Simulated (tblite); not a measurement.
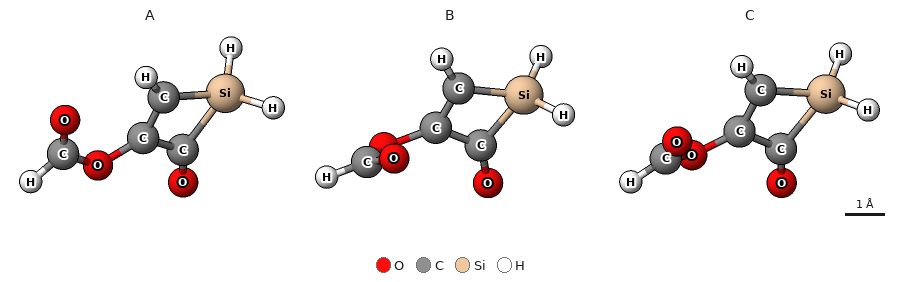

3 geometries from one relaxation of C4H4O3Si, in shuffled order. The picture is a ball-and-stick view, seen from a free direction.

All numbers below come from tblite, GFN2-xTB geometry optimisation, gas phase. 

Order the frames from highest to lowest energy.

B, C, A. They are steps 0, 35, 82, at +1.141 eV, +0.038 eV relative to the last. The atom that moves furthest after the best rigid fit is an O atom (1.27 Å). Largest moves by element: O 1.27 Å, H 0.65 Å, C 0.40 Å, Si 0.11 Å. Among the contacts that change: C–Si 1.818 → 1.949 Å, C–Si 1.805 → 1.896 Å, C–O 1.406 → 1.331 Å, C–O 1.265 → 1.201 Å. Bond angles that change, for instance: C–C–C 95.4° → 103.6°, C–O–C 113.9° → 122.0°, Si–C–O 132.1° → 140.0°. Among other motions, torsion angles change about C–O by about 60°. The energy falls by 1.141 eV in 82 geometry steps.

Time and hardware: the GFN2-xTB geometry optimisation behind this (12 atoms in its input) took 1.8 s (wall time) on one thread of Intel Xeon at 2.5 GHz, with a peak memory of 0.18 GiB. The host was shared with other jobs, which can slow a run.
